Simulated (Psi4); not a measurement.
# Geometry relaxation, with input and output: GeH₃Br (part 1 of 4)

GeH₃Br, SMILES [GeH3][Br], computed with HF-3c/MINIX, RHF (Psi4 1.11).

The geometry comes from this level: PBE0-D4/def2-TZVP.

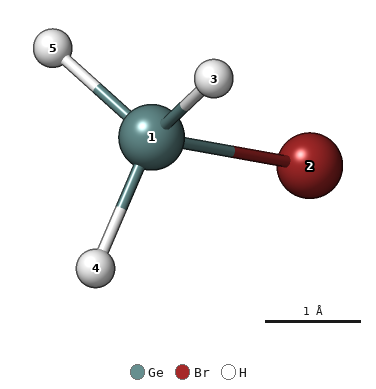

Figure 1. The structure as given in the input (ball-and-stick view, seen at a tilt; atoms are numbered from 1 in the order of the input). Sticks mark near contacts.

Summary:

- outcome: converged
- total energy: −4648.976020 hartree
- dispersion energy: −0.014214 hartree
- basis functions: 67
- HOMO: −10.93 eV
- LUMO: 3.05 eV
- dipole moment: 2.69 D
- hardware: 1 thread of Intel Xeon (Granite Rapids), 16 GiB of memory available, shared host
- wall time: 9 s
- peak memory: 0.27 GiB

Input file (calc.inp):
```
memory 1.6 GB

molecule geom {
  Ge     0.139040     0.013690    -0.129150
  Br    -1.548450    -0.152490     1.438270
  H      0.128210     1.452190    -0.655100
  H     -0.172230    -0.995930    -1.238090
  H      1.453450    -0.317450     0.584070
}

set {
  reference rks
}

E, wfn = optimize('hf-3c', return_wfn=True)
```

Launched with:
```bash
psi4 -n 1 calc.inp calc.out
```

What the program printed:
```
Psi4 1.11 release

gradient() will perform analytic gradient computation.

   => Loading Basis Set <=

    Name: MINIX
    Role: ORBITAL
    Keyword: BASIS

   => HF3C: Empirical Dispersion <=

        s6 =       1.000000
        s8 =       0.877700
        a1 =       0.417100
        a2 =       2.914900

         ---------------------------------------------------------
                                   SCF
                              RKS Reference
                        1 Threads,   1525 MiB Core
         ---------------------------------------------------------

  ==> Geometry <==

    Molecular point group: c1
    Full point group: C1

    Geometry (in Angstrom), charge = 0, multiplicity = 1:

       Center              X                  Y                   Z               Mass
    ------------   -----------------  -----------------  -----------------  -----------------
         GE           0.848012926422     0.083510168036    -0.787674471425    73.921177761000
         BR          -0.839477073578    -0.082669831964     0.779745528575    78.918337600000
         H            0.837182926422     1.522010168036    -1.313624471425     1.007825032230
         H            0.536742926422    -0.926109831964    -1.896614471425     1.007825032230
         H            2.162422926422    -0.247629831964    -0.074454471425     1.007825032230

  Running in c1 symmetry.

  Rotational constants: A =      2.60402  B =      0.07849  C =      0.07849 [cm^-1]
  Rotational constants: A =  78066.52395  B =   2353.03063  C =   2353.03058 [MHz]
  Nuclear repulsion =  308.239791612824945

  Charge       = 0
  Multiplicity = 1
  Electrons    = 70
  Nalpha       = 35
  Nbeta        = 35

  ==> Algorithm <==

  SCF Algorithm Type is DF.
  DIIS enabled.
  MOM disabled.
  Fractional occupation disabled.
  Guess Type is SAD.
  Energy threshold   = 1.00e-08
  Density threshold  = 1.00e-08
  Integral threshold = 1.00e-12

  ==> Primary Basis <==

  Basis Set: MINIX
    Blend: MINIX
    Number of shells: 27
    Number of basis functions: 67
    Number of Cartesian functions: 73
    Spherical Harmonics?: true
    Max angular momentum: 2

   => Loading Basis Set <=

    Name: (MINIX AUX)
    Role: JKFIT
    Keyword: DF_BASIS_SCF

  ==> Integral Setup <==

  DFHelper Memory: AOs need 0.023 GiB; user supplied 1.118 GiB.
  SCF_SUBTYPE=INCORE selected. In-core MEM_DF algorithm will be used.
  Using in-core AOs.

  ==> MemDFJK: Density-Fitted J/K Matrices <==

    J tasked:                   Yes
    K tasked:                   Yes
    wK tasked:                   No
    Memory [MiB]:              1144
    Algorithm:                 Core
    Schwarz Cutoff:           1E-12
    Mask sparsity (%):       3.6088
    Fitting Condition:        1E-10

   => Auxiliary Basis Set <=

  Basis Set: (MINIX AUX)
    Blend: DEF2-UNIVERSAL-JKFIT
    Number of shells: 138
    Number of basis functions: 586
    Number of Cartesian functions: 802
    Spherical Harmonics?: true
    Max angular momentum: 5

  Minimum eigenvalue in the overlap matrix is 2.0994360055E-02.
  Reciprocal condition number of the overlap matrix is 6.6368202613E-03.
    Using symmetric orthogonalization.

  ==> Pre-Iterations <==

  SCF Guess: Superposition of Atomic Densities via on-the-fly atomic UHF (no occupation information).

   -------------------------
    Irrep   Nso     Nmo
   -------------------------
     A         67      67
   -------------------------
    Total      67      67
   -------------------------

  ==> Iterations <==

                           Total Energy        Delta E     RMS |[F,P]|

   @DF-RKS iter SAD: -4642.59382896639090   -4.64259e+03   0.00000e+00
   @DF-RKS iter   1: -4647.79816480567388   -5.20434e+00   3.39866e-02 DIIS/ADIIS
   @DF-RKS iter   2: -4648.50407382407411   -7.05909e-01   2.53416e-02 DIIS/ADIIS
   @DF-RKS iter   3: -4648.96906318026777   -4.64989e-01   2.60926e-03 DIIS/ADIIS
   @DF-RKS iter   4: -4648.97543856141874   -6.37538e-03   4.66800e-04 DIIS/ADIIS
   @DF-RKS iter   5: -4648.97583125364963   -3.92692e-04   7.97716e-05 DIIS
   @DF-RKS iter   6: -4648.97585886596971   -2.76123e-05   1.47090e-05 DIIS
   @DF-RKS iter   7: -4648.97586018358015   -1.31761e-06   3.92878e-06 DIIS
   @DF-RKS iter   8: -4648.97586029438935   -1.10809e-07   1.07328e-06 DIIS
   @DF-RKS iter   9: -4648.97586030341154   -9.02219e-09   1.55177e-07 DIIS
   @DF-RKS iter  10: -4648.97586030354705   -1.35515e-10   2.82122e-08 DIIS
   @DF-RKS iter  11: -4648.97586030354614    9.09495e-13   4.51019e-09 DIIS
  Energy and wave function converged.

  ==> Post-Iterations <==

    Orbital Energies [Eh]
    ---------------------

    Doubly Occupied:

       1A   -489.952622     2A   -405.228430     3A    -65.121376
       4A    -58.493108     5A    -58.492016     6A    -58.492016
       7A    -52.157473     8A    -46.258987     9A    -46.257911
      10A    -46.257911    11A     -9.812685    12A     -7.427877
      13A     -7.421252    14A     -7.421252    15A     -7.215884
      16A     -5.195686    17A     -5.192543    18A     -5.192543
      19A     -3.169719    20A     -3.166963    21A     -3.166963
      22A     -3.160024    23A     -3.160024    24A     -1.669962
      25A     -1.667558    26A     -1.667558    27A     -1.662675
      28A     -1.662675    29A     -0.994421    30A     -0.731927
      31A     -0.507101    32A     -0.507097    33A     -0.467482
      34A     -0.403133    35A     -0.403133

    Virtual:

      36A      0.115108    37A      0.222278    38A      0.278632
      39A      0.278636    40A      0.384851    41A      0.457283
      42A      0.457284    43A      0.467512    44A      0.502590
      45A      0.502591    46A      0.624742    47A      0.712758
      48A      0.747189    49A      0.747190    50A      0.813890
      51A      0.813891    52A      0.954343    53A      0.954343
      54A      1.034485    55A      1.126420    56A      1.126427
      57A      1.274678    58A      2.742680    59A      2.742681
      60A      2.813225    61A      2.813231    62A      2.909976
      63A      3.923154    64A      3.923154    65A      3.973267
      66A      3.973267    67A      4.132706

    Final Occupation by Irrep:
              A
    DOCC [    35 ]
    NA   [    35 ]
    NB   [    35 ]

  @DF-RKS Final Energy: -4648.97586030354614

   => Energetics <=

    Nuclear Repulsion Energy =            308.2397916128249449
    One-Electron Energy =               -7094.8983011763521063
    Two-Electron Energy =                2137.6891605617402092
    Total Energy =                      -4648.9758603035461419

Computation Completed

Properties will be evaluated at   0.000000,   0.000000,   0.000000 [a0]

Properties computed using the SCF density matrix

 Multipole Moments:

 ------------------------------------------------------------------------------------
     Multipole            Electronic (a.u.)      Nuclear  (a.u.)        Total (a.u.)
 ------------------------------------------------------------------------------------

 L = 1.  Multiply by 2.5417464519 to convert [e a0] to [Debye]
 Dipole X            :         -1.7061543            2.4397590            0.7336047
 Dipole Y            :         -0.1680441            0.2402820            0.0722379
 Dipole Z            :          1.5847106           -2.2661274           -0.6814168
 Magnitude           :                                                    1.0038541

 ------------------------------------------------------------------------------------

	total time  =          2 seconds =       0.03 minutes

         ------------------------------------------------------------
                                   SCF GRAD
         ------------------------------------------------------------

  ==> Geometry <==

    Molecular point group: c1
    Full point group: C1

    Geometry (in Angstrom), charge = 0, multiplicity = 1:

       Center              X                  Y                   Z               Mass
    ------------   -----------------  -----------------  -----------------  -----------------
         GE           0.848012926422     0.083510168036    -0.787674471425    73.921177761000
         BR          -0.839477073578    -0.082669831964     0.779745528575    78.918337600000
         H            0.837182926422     1.522010168036    -1.313624471425     1.007825032230
         H            0.536742926422    -0.926109831964    -1.896614471425     1.007825032230
         H            2.162422926422    -0.247629831964    -0.074454471425     1.007825032230

  Nuclear repulsion =  308.239791612824945

  ==> Basis Set <==

  Basis Set: MINIX
    Blend: MINIX
    Number of shells: 27
    Number of basis functions: 67
    Number of Cartesian functions: 73
    Spherical Harmonics?: true
    Max angular momentum: 2

  ==> DFJKGrad: Density-Fitted SCF Gradients <==

    Gradient:                    1
    J tasked:                  Yes
    K tasked:                  Yes
    wK tasked:                  No
    Integrals threads:           1
    Memory [MiB]:             1144
    Schwarz Cutoff:          1E-12
    Fitting Condition:       1E-10

   => Auxiliary Basis Set <=

  Basis Set: (MINIX AUX)
    Blend: DEF2-UNIVERSAL-JKFIT
    Number of shells: 138
    Number of basis functions: 586
    Number of Cartesian functions: 802
    Spherical Harmonics?: true
    Max angular momentum: 5

  -Total Gradient:
     Atom            X                  Y                   Z
    ------   -----------------  -----------------  -----------------
       1       -0.006137577165    -0.000609394113     0.005695659757
       2        0.003206801491     0.000315607720    -0.002978202916
       3        0.000335690666     0.002737278284    -0.001318039246
       4       -0.000228070401    -0.001857296284    -0.002408679209
       5        0.002823155156    -0.000586195641     0.001009261828

	total time  =          1 seconds =       0.02 minutes

    			-----------------------------------------

    			 OPTKING 3.0: for geometry optimizations

    			        with contributions from

    			-----------------------------------------

	                            ===> Fragment 1 <==

	 Z (Atomic Numbers)          Masses                          Geom
	      32.000000            73.921178          1.60251218  0.15781135 -1.48848903
	      35.000000            78.918338         -1.58638176 -0.15622334  1.47350550
	       1.000000             1.007825          1.58204645  2.87618238 -2.48239048
	       1.000000             1.007825          1.01429713 -1.75009394 -3.58408192
	       1.000000             1.007825          4.08638710 -0.46795256 -0.14069856

	 - Coordinate -           - BOHR/RAD -       - ANG/DEG -
	 R(1,2)           =         4.363608           2.309122
	 R(1,3)           =         2.894443           1.531673
	 R(1,4)           =         2.894410           1.531656
	 R(1,5)           =         2.894435           1.531669
	 B(2,1,3)         =         1.870784         107.188007
	 B(2,1,4)         =         1.870779         107.187736
	 B(2,1,5)         =         1.870770         107.187218
	 B(3,1,4)         =         1.948751         111.655212
	 B(3,1,5)         =         1.948737         111.654429
	 B(4,1,5)         =         1.948756         111.655503
	 O(2,1,3,4)       =         1.016781          58.257262
	 O(2,1,3,5)       =        -1.016796         -58.258137
	 O(2,1,4,5)       =         1.016792          58.257919
	 O(3,1,2,4)       =        -0.974365         -55.827000
	 O(3,1,2,5)       =         0.974383          55.828020
	 O(3,1,4,5)       =        -0.853991         -48.930088
	 O(4,1,2,3)       =         0.974367          55.827124
	 O(4,1,2,5)       =        -0.974368         -55.827192
	 O(4,1,3,5)       =         0.853983          48.929599
	 O(5,1,2,3)       =        -0.974389         -55.828379
	 O(5,1,2,4)       =         0.974372          55.827428
	 O(5,1,3,4)       =        -0.853989         -48.929956

	        --- Internal Coordinate Step in ANG or DEG, aJ/ANG or AJ/DEG ---
	-------------------------------------------------------------------------------
	           Coordinate      Previous         Force          Change          New
	           ----------      --------        ------          ------        ------
	               R(1,2)       2.30912        0.03615        0.01616       2.32529
	               R(1,3)       1.53167       -0.02489       -0.01026       1.52141
	               R(1,4)       1.53166       -0.02484       -0.01024       1.52141
	               R(1,5)       1.53167       -0.02488       -0.01026       1.52141
	             B(2,1,3)     107.18801       -0.00001       -0.12987     107.05813
	             B(2,1,4)     107.18774       -0.00001       -0.12963     107.05810
	             B(2,1,5)     107.18722       -0.00001       -0.12943     107.05779
	             B(3,1,4)     111.65521        0.00001        0.11777     111.77298
	             B(3,1,5)     111.65443        0.00001        0.11805     111.77248
	             B(4,1,5)     111.65550        0.00001        0.11757     111.77307
	           O(2,1,3,4)      58.25726        0.00001        0.20601      58.46327
	           O(2,1,3,5)     -58.25814       -0.00001       -0.20567     -58.46381
	           O(2,1,4,5)      58.25792        0.00001        0.20566      58.46358
	           O(3,1,2,4)     -55.82700       -0.00000       -0.05913     -55.88613
	           O(3,1,2,5)      55.82802        0.00000        0.05875      55.88677
	           O(3,1,4,5)     -48.93009        0.00002        0.33553     -48.59456
	           O(4,1,2,3)      55.82712        0.00000        0.05902      55.88614
	           O(4,1,2,5)     -55.82719       -0.00000       -0.05902     -55.88621
	           O(4,1,3,5)      48.92960       -0.00002       -0.33531      48.59429
	           O(5,1,2,3)     -55.82838       -0.00000       -0.05855     -55.88693
	           O(5,1,2,4)      55.82743        0.00000        0.05892      55.88635
	           O(5,1,3,4)     -48.92996        0.00002        0.33544     -48.59452
	-------------------------------------------------------------------------------

	                                 ==> Convergence Check <==

	Measures of convergence in internal coordinates in au.

	Criteria marked as inactive (o), active & met (*), and active & unmet ( ).

	----------------------------------------------------------------------------------------------~
	   Step    Total Energy     Delta E     Max Force     RMS Force      Max Disp      RMS Disp   ~
	----------------------------------------------------------------------------------------------~
	  Convergence Criteria     1.00e-06 *    3.00e-04 *             o    1.20e-03 *             o~
	----------------------------------------------------------------------------------------------~
	     1   -4648.97586030   -4.65e+03      4.39e-03      1.46e-03 o    3.05e-02      1.01e-02 o  ~
	----------------------------------------------------------------------------------------------

Next Geometry in Ang
	Fragment 1 (Ang)

	   Ge   0.8531489225   0.0840193963  -0.7924400290
	   Br  -0.8461559399  -0.0833223762   0.7859485592
	    H   0.8397452634   1.5136169260  -1.3127833519
	    H   0.5411129062  -0.9198083824  -1.8922873651
	    H   2.1570334800  -0.2453947234  -0.0810601703

    Structure for next step:
    Molecular point group: c1
    Full point group: C1

    Geometry (in Angstrom), charge = 0, multiplicity = 1:

    GE           0.854084816266     0.084107361457    -0.793311361668
    BR          -0.845220046088    -0.083234411002     0.785077226536
    H            0.840681157222     1.513704891161    -1.313654684607
    H            0.542048799953    -0.919720417225    -1.893158697795
    H            2.157969373752    -0.245306758207    -0.081931503018

gradient() will perform analytic gradient computation.

  ==> Geometry <==

    Molecular point group: c1
    Full point group: C1

    Geometry (in Angstrom), charge = 0, multiplicity = 1:

       Center              X                  Y                   Z               Mass
    ------------   -----------------  -----------------  -----------------  -----------------
         GE           0.854084816266     0.084107361457    -0.793311361668    73.921177761000
         BR          -0.845220046088    -0.083234411002     0.785077226536    78.918337600000
         H            0.840681157222     1.513704891161    -1.313654684607     1.007825032230
         H            0.542048799953    -0.919720417225    -1.893158697795     1.007825032230
         H            2.157969373752    -0.245306758207    -0.081931503018     1.007825032230

  Running in c1 symmetry.

  Rotational constants: A =      2.63556  B =      0.07746  C =      0.07746 [cm^-1]
  Rotational constants: A =  79012.21868  B =   2322.32116  C =   2322.32073 [MHz]
  Nuclear repulsion =  306.656825264304814

  Charge       = 0
  Multiplicity = 1
  Electrons    = 70
  Nalpha       = 35
  Nbeta        = 35

  ==> Algorithm <==
```
